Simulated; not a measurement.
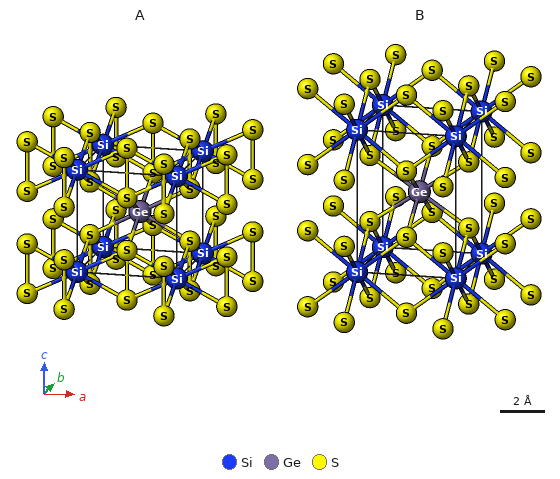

Two geometries of crystalline SiGeS₄ (built on the NaHoF4-123 type type), drawn at one scale. One is the start of a relaxation, the other its converged end. Style: ball-and-stick. Shown: the cell of the calculation, slightly off an axis.

These are results of DFT, PBEsol, plane waves, PAW, not measurements. Set-up: plane-wave cutoff 420 eV; k-point mesh 4 × 4 × 4; occupations fermi dirac; smearing width 0.03 eV; no spin polarisation; cell and atoms relaxed; force threshold 0.01 eV/Å; at most 120 steps.

Question: Which one is relaxed?

Answer: Structure A is the relaxed one. Over 11 accepted moves (12 points after the start) the energy falls by 3.654 eV per cell of the calculation. Largest force component: 0.23 eV/Å at the start, 0.00096 eV/Å at the end. Pressure: −11.37 GPa at the start and 0.00 GPa at the end. The SCF was repeated once at an unchanged geometry on a basis and grid sized afresh for the cell, which shifted the energy by 1.4 meV per cell of the calculation at most. The largest moves relative to the cell, 0.12 Å, are those of S atoms. Ge and Si stay in place. The drawn cell changes as follows: a = b 4.712 → 4.762 Å (+1.1 %), c 6.781 → 4.875 Å (−28.1 %); the volume changes by −26.6 %. Near-neighbour distances that change, for instance: S–S 3.625 → 2.362 Å, S–S 3.157 → 2.514 Å, S–Si 2.972 → 2.658 Å, Ge–S 2.836 → 2.692 Å. The space group stays P4/mmm (No. 123).

Run time: the PBEsol relaxation behind this (6 atoms in its input) needed 25 s (wall time) on 2 threads of Arm Neoverse V2, with a peak memory of 0.43 GiB. Command: `dft run input.yaml --threads 2 --pin off --max-ram 2211MiB --backend cpu --events-out ev --progress --plain --runs-dir out`. The host was shared with other jobs. The program was a development build.
